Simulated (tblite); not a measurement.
## Molecular dynamics, with input and output: C$_{8}$H$_{6}$ (part 2 of 2)

C$_{8}$H$_{6}$, SMILES C#Cc1ccccc1; GFN2-xTB Langevin dynamics, gas phase (tblite 0.8.0). Some settings of this run were made unusual or wrong on purpose.

Geometry of the input (Å):
```
C  3.3221  -0.2425  0.1533
C  2.1263  -0.1560  0.0945
C  0.7154  -0.0529  0.0267
C  0.1142  1.1788  -0.2313
C  -1.2628  1.2742  -0.2948
C  -2.0501  0.1498  -0.1043
C  -1.4562  -1.0759  0.1517
C  -0.0802  -1.1821  0.2188
H  4.3672  -0.3183  0.2049
H  0.7341  2.0512  -0.3796
H  -1.7259  2.2300  -0.4932
H  -3.1261  0.2287  -0.1552
H  -2.0700  -1.9526  0.3000
H  0.3893  -2.1343  0.4198
```

**Trajectory as extended XYZ, continued**
```
14
Properties=species:S:1:pos:R:3:forces:R:3 step=4550 time_fs=6825.0 energy=-546.42330 temperature=362.2
C     2.4776    3.4519    1.5468   -0.0950   0.0060  -0.0580
C     2.2306    2.3185    1.3303   -0.5760  -1.3990  -0.6470
C     1.8639    1.0976    0.7674   -1.6210  -0.7380   0.6430
C     0.5896    0.5511    0.9981   -0.3110  -1.1600  -0.5790
C     0.2877   -0.7375    0.4558    0.7600   1.4690  -0.4140
C     1.1731   -1.3560   -0.4327    1.2020   1.1640   0.6310
C     2.4800   -0.7814   -0.5843   -0.6080  -1.4080  -0.1690
C     2.8061    0.4077    0.0370    0.9970  -0.5460  -0.4560
H     2.8234    4.3433    1.8025    0.8400   2.6230   0.8550
H    -0.2021    1.1133    1.5344    0.8400  -0.5280  -0.2290
H    -0.6641   -1.1764    0.6783   -0.2620  -0.0970  -0.0530
H     0.9217   -2.2529   -0.9926    0.0420   0.1670   0.4040
H     3.2392   -1.4096   -1.1182   -0.7290   0.9560   0.3290
H     3.8093    0.8633    0.0052   -0.4780  -0.5090  -0.2570
14
Properties=species:S:1:pos:R:3:forces:R:3 step=4900 time_fs=7350.0 energy=-546.09885 temperature=376.5
C     2.4075    3.1129    1.2891    0.0240   0.4440   0.3760
C     1.9233    2.0320    1.5125    0.8720  -0.5720  -0.8090
C     1.3760    0.7032    1.5836    2.0210  -0.3010  -1.7020
C     0.2477    0.6970    2.3118   -2.4270  -1.5870   0.5950
C    -0.4625   -0.4960    2.4639    1.9720  -1.0020  -0.2710
C     0.0884   -1.6957    1.9789   -0.3130  -1.1720  -1.2170
C     1.1804   -1.7610    1.0759    0.4290   2.3620   0.4410
C     1.8416   -0.4902    0.9277   -0.4230  -0.7580   0.8910
H     2.7556    4.1295    1.2985   -0.2700  -0.8330  -0.1050
H    -0.1669    1.5837    2.7216   -0.1330   0.6170   0.3070
H    -1.2825   -0.5127    3.1190   -0.9680  -0.1870   0.4910
H    -0.3751   -2.6965    2.1470   -0.0610   1.0770   0.1850
H     1.5441   -2.6918    0.5099   -0.6500   1.6010   1.2410
H     2.8180   -0.4979    0.4716   -0.0740   0.3120  -0.4210
14
Properties=species:S:1:pos:R:3:forces:R:3 step=5250 time_fs=7875.0 energy=-546.17343 temperature=398.7
C     2.2786    3.6399    0.6012    1.1190   1.2490  -1.0250
C     2.0415    2.5592    1.0438   -1.5000  -1.9330   1.6720
C     1.3372    1.5731    1.8729    0.3150   2.2410  -1.7750
C     0.1863    1.9774    2.5236   -0.3500  -0.4880   1.0200
C    -0.3974    1.0544    3.3827   -0.4470  -1.4370   0.1530
C     0.0224   -0.3451    3.4013    0.6740   3.2760  -0.2560
C     1.2002   -0.6624    2.7582   -1.0580  -0.4130  -0.7570
C     1.7268    0.2867    1.9299    2.8850  -0.7450  -0.5080
H     2.8225    4.3766    0.0631   -0.3760  -0.0820   0.1880
H    -0.1360    2.9950    2.3669   -0.2390  -0.0390   0.4170
H    -1.2393    1.3646    4.0489    0.6680  -0.4130  -0.8220
H    -0.4607   -1.0288    4.0099   -0.8770  -0.9570   0.9980
H     1.6577   -1.6263    2.5911   -0.4530  -0.3370   0.7750
H     2.6734    0.0272    1.4362   -0.3610   0.0770  -0.0790
14
Properties=species:S:1:pos:R:3:forces:R:3 step=5600 time_fs=8400.0 energy=-546.40670 temperature=388.7
C     4.0862    2.0038    0.0093   -1.1460  -1.0370   0.7520
C     3.2825    1.2910    0.5555    0.4710   0.4290   0.2010
C     2.4955    0.5396    1.4886    1.9800   0.9290  -2.0430
C     1.2167    0.9238    1.6877   -1.9050  -1.3030   2.6530
C     0.5510    0.1560    2.6762   -1.0120   0.3630  -0.1660
C     1.1854   -0.8814    3.3076   -0.2060  -1.2200   0.3680
C     2.5088   -1.2412    3.0583   -0.4400  -0.3140  -0.4820
C     3.1518   -0.5290    2.0688    0.9800  -0.3660   1.1550
H     4.7299    2.5583   -0.5522    0.7930   0.7420  -0.7870
H     0.7556    1.8016    1.3324   -0.1970   0.5690  -0.7300
H    -0.5158    0.2502    3.0053    1.0020   0.5480  -0.7490
H     0.5680   -1.5125    3.9575    0.4370   0.3080   0.0280
H     2.9354   -2.1394    3.5031   -0.0070   0.4610   0.0450
H     4.2356   -0.6521    1.9085   -0.7520  -0.1090  -0.2440
14
Properties=species:S:1:pos:R:3:forces:R:3 step=5950 time_fs=8925.0 energy=-546.25410 temperature=512.1
C     5.6432    2.1317    0.6980   -1.1520  -1.0200   0.1210
C     4.8303    1.2709    0.9539    1.0310   1.2530  -0.2180
C     4.0988    0.1251    1.2559   -1.0880  -0.6790  -0.4180
C     2.9807   -0.2135    0.4801   -0.1290  -0.6630  -0.9260
C     2.3557   -1.4790    0.5155    1.3010   0.7750   1.5630
C     2.9473   -2.3856    1.3806    0.0890  -1.1910   1.0850
C     4.1015   -2.0571    2.1655   -1.7100  -2.1130   0.4270
C     4.5651   -0.7903    2.2122    1.0450   0.2720  -0.9880
H     6.1915    2.8937    0.2664    0.4610   0.5530  -0.0280
H     2.6399    0.3397   -0.3928    0.2990   0.7500   0.5550
H     1.4412   -1.5867   -0.0409    0.1490  -0.5150  -0.0230
H     2.5427   -3.4186    1.5631    0.3260   1.0700  -0.5600
H     4.5327   -2.8475    2.8593   -0.6140   1.0060  -1.0420
H     5.5152   -0.6345    2.6885   -0.0080   0.5030   0.4530
14
Properties=species:S:1:pos:R:3:forces:R:3 step=6300 time_fs=9450.0 energy=-546.05532 temperature=582.8
C     3.0802    2.7782    2.0029   -1.1380   3.1160  -0.2320
C     3.4273    1.6603    1.9555    1.3780  -3.0370   0.4480
C     3.9057    0.3320    1.9185   -0.3730  -0.1060   1.0440
C     3.9445   -0.1714    0.6246    0.5320  -1.7550   1.0520
C     4.0752   -1.5568    0.4449    0.7590   0.1510   0.9060
C     4.2196   -2.4281    1.5489    1.3300   3.4160   1.5290
C     4.4936   -1.7866    2.8426   -2.1980  -1.2020  -1.2990
C     4.1722   -0.4422    3.0728    0.0310  -1.4260  -3.0020
H     2.6636    3.7107    1.8034   -0.0960   0.4680   0.2330
H     3.9052    0.5871   -0.1061   -0.2010   0.0600  -1.1670
H     4.2700   -1.9432   -0.5340   -0.5660  -0.2110  -0.4320
H     4.3475   -3.4733    1.4349    0.0090  -0.5050  -0.0690
H     4.5704   -2.4428    3.7158    0.3360   0.2210  -0.4010
H     4.0060   -0.1039    4.0372    0.1980   0.8100   1.3900
14
Properties=species:S:1:pos:R:3:forces:R:3 step=6650 time_fs=9975.0 energy=-546.26829 temperature=530.3
C     2.6392    2.8420    3.9399    0.4620  -1.8000   0.2940
C     2.9340    1.6623    3.8976    0.1080   0.4960  -0.6990
C     3.5206    0.4765    3.3520    0.8580   0.0970  -1.6400
C     4.0204    0.5543    2.0102    0.9910  -0.0970   0.3380
C     4.8449   -0.4828    1.4661   -0.9020   1.5200  -0.9140
C     5.0270   -1.6160    2.2203    1.2570  -1.0400  -1.1770
C     4.6085   -1.6569    3.5242    0.4060  -0.7250  -0.8750
C     3.8658   -0.6774    4.0556   -1.2040   1.6460   0.6510
H     2.4308    3.7733    4.3358   -0.3450   0.6790   0.1050
H     3.9090    1.5336    1.5102   -0.0060  -0.8680   0.0570
H     5.3210   -0.3900    0.4214   -0.9900  -0.0460   1.7040
H     5.5815   -2.5124    1.8288   -0.4270   1.1250   0.2490
H     4.9180   -2.4776    4.0952    0.0890  -1.0540   0.8420
H     3.5341   -0.7866    5.0510   -0.2970   0.0660   1.0650
14
Properties=species:S:1:pos:R:3:forces:R:3 step=7000 time_fs=10500.0 energy=-546.05843 temperature=678.4
C     3.3862    3.1474    5.0981    1.1110  -1.5170  -1.0890
C     3.7548    2.0789    4.6177   -0.5950   3.0800   1.0450
C     4.0477    0.8335    4.0364   -1.5270   0.2450   0.6510
C     4.9042    0.7174    2.9911    2.0920   0.0400  -2.9810
C     5.0992   -0.5828    2.4398   -1.1740   0.1650   0.7990
C     4.2757   -1.6178    2.9048   -0.5760  -0.5730  -0.2510
C     3.3192   -1.4700    3.9142   -0.1560   1.1420   0.1190
C     3.1989   -0.2014    4.4693    2.7200  -1.2410  -2.1200
H     3.3042    4.1777    5.3648   -0.1930  -0.7300   0.0620
H     5.3942    1.6719    2.4570   -0.8330  -2.1670   1.4770
H     5.7746   -0.8733    1.6436    0.0090   0.6260   0.1110
H     4.2327   -2.5970    2.4124    0.6230   0.4010   0.0750
H     2.5991   -2.2228    4.2596    0.6860   0.0700  -0.4550
H     2.7064   -0.0115    5.3209   -2.1890   0.4600   2.5560
14
Properties=species:S:1:pos:R:3:forces:R:3 step=7350 time_fs=11025.0 energy=-546.23388 temperature=390.0
C     6.1999    2.7866    4.8491   -1.7760  -1.6270  -1.0670
C     5.4121    2.0510    4.2883    0.1330  -0.1140   0.2330
C     4.4170    1.1064    3.7990   -0.0960   1.4770   2.3210
C     4.4122    0.4592    2.5996    0.3760  -0.0730  -1.4360
C     3.4252   -0.4575    2.3177   -0.9930  -1.8630  -1.2650
C     2.3894   -0.8575    3.1654   -0.1640   1.9450   1.9800
C     2.2948   -0.0633    4.3372    2.0880   0.1740   0.7190
C     3.3507    0.8600    4.6916   -1.7810  -1.1950  -0.1650
H     6.7547    3.3576    5.4931    0.7710   0.7220   0.3480
H     5.1645    0.7030    1.8262   -0.4380  -0.2840   0.5770
H     3.4263   -1.0026    1.3580    0.3730   0.4260   0.3170
H     1.5904   -1.6116    3.0800    0.9090   0.4230  -0.7000
H     1.5937   -0.2812    5.1554    0.0740   0.1410  -0.7420
H     3.2244    1.3193    5.7001    0.5250  -0.1510  -1.1210
14
Properties=species:S:1:pos:R:3:forces:R:3 step=7700 time_fs=11550.0 energy=-546.17251 temperature=612.8
C     6.0844    1.7123    5.4241    0.9540   1.2760  -0.4450
C     5.1784    1.0765    4.9727   -1.2830  -0.0740  -0.7410
C     4.1429    0.4242    4.2597   -0.6310  -0.7480   0.8850
C     4.5841   -0.2996    3.1316   -1.4410   0.2960   0.9220
C     3.7271   -1.0781    2.4256   -1.4750  -1.1300  -0.5250
C     2.3603   -1.2032    2.7986    0.5270   0.4120   0.0150
C     1.8942   -0.4706    3.8930    0.6680   0.5320  -0.1810
C     2.7965    0.3666    4.6655   -0.7550  -2.1650  -2.5540
H     6.7880    2.5001    5.3275    0.1070  -0.4590   0.8610
H     5.5754   -0.2710    2.8327    1.6730   0.2460  -0.2630
H     4.1295   -1.6735    1.5940   -0.3820   0.3230   0.3040
H     1.6744   -1.8445    2.2114    0.5850   0.4900   0.5020
H     0.7943   -0.5361    4.0808    1.2150   0.2470   0.2740
H     2.3105    0.8306    5.4717    0.2380   0.7560   0.9450
14
Properties=species:S:1:pos:R:3:forces:R:3 step=8050 time_fs=12075.0 energy=-546.22208 temperature=333.0
C     4.9839    1.2759    5.2327    0.3910   1.5020   1.5170
C     4.5003    0.3313    4.6899   -0.4080  -1.2740  -0.9560
C     4.1187   -0.8106    3.9173    0.6790   0.6680  -0.9290
C     4.6054   -0.9585    2.5789   -1.2840  -1.2230   0.4320
C     4.2288   -2.1451    1.9203   -0.1160   0.1060  -1.2830
C     3.4897   -3.2149    2.5196    0.4940   2.6080   0.1780
C     2.8959   -2.9069    3.7329   -0.8760   0.7150   0.3210
C     3.1786   -1.6873    4.4145    0.2590  -1.7540  -1.2590
H     5.2343    2.0549    5.9367   -0.0930  -0.6100  -0.8400
H     5.0803   -0.1015    2.0928   -0.0430  -0.6770   0.1580
H     4.3174   -2.2038    0.7760    0.4730  -0.0130   1.7670
H     3.2581   -4.0999    1.9728   -0.0400  -0.2430  -0.1730
H     1.9955   -3.4851    4.0269    1.0180   0.1500   0.2460
H     2.6862   -1.4450    5.3137   -0.4520   0.0440   0.8220
14
Properties=species:S:1:pos:R:3:forces:R:3 step=8400 time_fs=12600.0 energy=-546.30561 temperature=381.6
C     4.7309    1.3608    4.8208    0.3320   0.5140  -0.0290
C     4.3788    0.3225    4.3405    0.9480  -0.4100  -0.8720
C     4.2377   -0.8243    3.5307   -1.7040  -1.2170  -0.2560
C     5.1312   -1.2957    2.5444    1.9060   2.9130   1.7970
C     4.8936   -2.3828    1.8033   -1.6050  -1.2760   0.1190
C     3.6934   -3.0801    1.9511    0.2250  -1.5710   0.0340
C     2.7529   -2.6226    2.8480   -0.3670   0.5030   0.8650
C     3.0034   -1.5238    3.6682    2.4830  -0.0910  -2.0270
H     5.0848    2.3003    5.1118   -0.2450   0.1470   0.4440
H     6.1486   -0.7867    2.4752   -1.3820  -0.4960  -0.0010
H     5.6164   -2.7668    1.1628    1.0840  -0.4490  -1.0180
H     3.6331   -4.1336    1.5403   -0.2920   1.5400   0.0740
H     1.7899   -3.0724    3.0293    0.0250  -0.5070  -0.3240
H     2.3461   -1.1645    4.3751   -1.4080   0.4010   1.1940
```

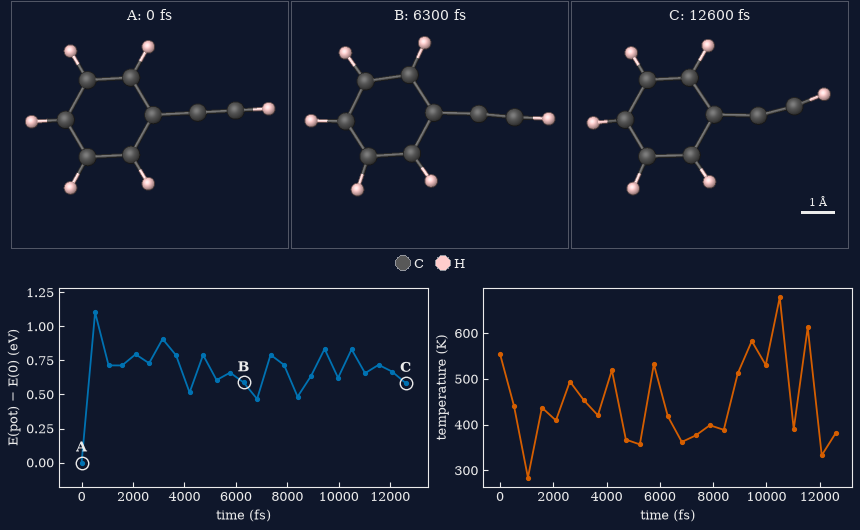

Figure 1. Frames of the molecular dynamics (ball-and-stick, seen at a tilt) above the curves, on which the letters mark them. The trajectory kept here has 25 frames over 12600 fs. The temperature starts at 555 K, ranges from 284 to 678 K and averages 459 K over the second half. The potential energy ends 0.585 eV above its first value. After an unweighted best fit of the last frame on the first, the root-mean-square displacement is 0.12 Å, and H9 has moved furthest (0.27 Å).

**What the run reported**

| quantity | value |
| --- | --- |
| outcome | finished |
| mean temperature over the second half | 459 K |
| trajectory | 25 frames kept, 12600 fs |
| hardware | 1 CPU thread, shared host |
| wall time | 53 s |
| peak memory | 0.44 GiB |

**What went wrong**

Some settings of this run were drawn to be unusual or wrong. It finished; results that depend on the unusual settings are not reference values.

Hardware used: one thread of AMD EPYC 7B13. The machine was shared with other jobs.
